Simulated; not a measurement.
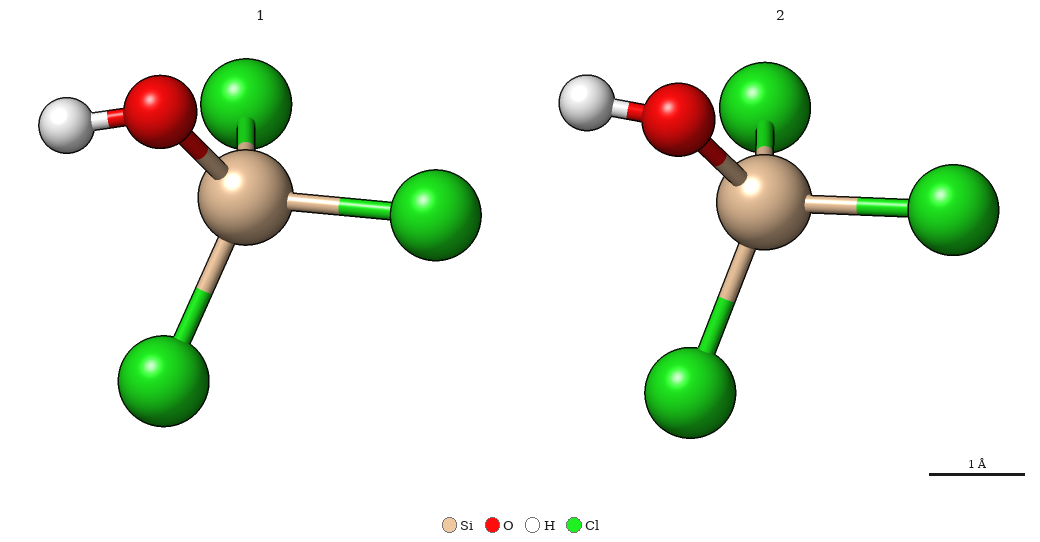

Two geometries of SiHOCl₃, drawn at one scale. One is the start of a relaxation, the other its converged end. Style: ball-and-stick. Shown from a free direction.

All numbers below come from RKS PBE/6-31G. (no spin polarisation; force threshold 0.02 eV/Å; at most 40 steps)

**Which one is relaxed?**

Structure 2 is the relaxed one. The run prepares the start of a later molecular dynamics calculation, from a guessed geometry. The energy falls by 15.3 kJ/mol in 5 accepted moves (6 points after the start). Largest force component: 1.3 eV/Å at the start, 0.0049 eV/Å at the end. The line search rejected the trial step at point 3 of the run, counted from 0. The H atom moves most after the best rigid fit: 0.26 Å. Largest moves by element: H 0.26 Å, Cl 0.18 Å, O 0.09 Å, Si 0.06 Å. Near-neighbour distances that change, for instance: Cl–Si 2.128 → 2.172 Å, O–Si 1.680 → 1.710 Å, H–O 1.010 → 0.983 Å, Cl–Si 2.130 → 2.146 Å. Among the angles between lasting bonds that change: Si–O–H 109.5° → 123.0°, O–Si–Cl 109.4° → 104.9°, O–Si–Cl 109.5° → 111.9°.

Limits of the set-up: the basis has no polarisation functions, which atoms past neon need.

Run time: the PBE/6-31G relaxation behind this (6 atoms in its input) took 28 s of wall time on one thread of Arm Neoverse V1, with a peak memory of 0.13 GiB. Launch command: `dft run input.yaml --threads 1 --pin off --max-ram 2048MiB --backend cpu --events-out ev --progress --plain --runs-dir out`. The host was shared, and the program was a development build.
